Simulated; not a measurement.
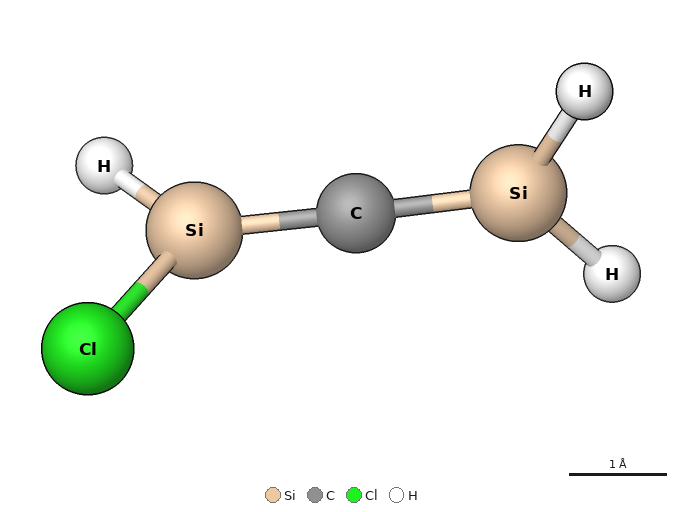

The picture shows a molecular structure as a ball-and-stick model. Every bond is drawn as one stick, whatever its order.

Computed geometry: PBE-D4/def2-SVP optimisation. No frequency run is at hand to confirm it as a minimum.

Give the formula.

Answer. CH3ClSi2, 7 atoms: 1 carbon, 3 hydrogen, 1 chlorine and 2 silicon.

Give the symmetry (Schoenflies symbol).

Answer. Cs.

The calculation behind this (7 atoms in its input) needed 21 s (wall time) on 2 threads of Intel Xeon Platinum 8259CL. The host was shared, so the time is rough. The program was a development build.
